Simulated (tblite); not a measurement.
Frequency calculation of N2

The run: frequency calculation of N2 (nitrogen molecule), SMILES N#N. Method and program: GFN2-xTB harmonic vibrations, gas phase (tblite 0.8.0).

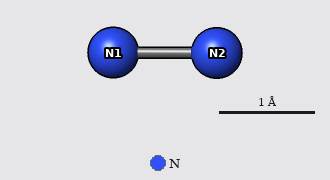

**Figure 1.** The structure (ball-and-stick view, seen on its broad side; atoms are numbered from 1 in the order of the input).

### The input
```
{"job": {"kind": "ir", "xc": "GFN2-xTB", "basis": "xTB"}, "charge": 0, "multiplicity": 1}
N      0.551756    -0.005864    -0.005586
N     -0.546243     0.008401    -0.022711
```

The first line tells a small driver script what to run in tblite; the rest is the geometry in Å.

Launch command:
```bash
OMP_NUM_THREADS=1 python <driver script> task.json out
```

### Output
```
mode    cm-1     km/mol
  1    2438.1      0.00
ZPE 14.583  H(298)-E 23.260  G(298)-E -33.857 kJ/mol  S 191.57 J/(mol K)
```

### Results in brief

```json
{"quantity": "outcome", "value": "converged"}
{"quantity": "total energy", "value": "−156.8447 eV"}
{"quantity": "zero-point energy", "value": "3.4850 kcal/mol"}
{"quantity": "hardware", "value": "1 CPU thread, shared host"}
{"quantity": "peak memory", "value": "0.19 GiB"}
```

Time and hardware: the GFN2-xTB harmonic vibrations run behind this (2 atoms in its input) needed 0.06 s of wall time on one thread of Intel Xeon Platinum 8488C. The machine was shared with other jobs.
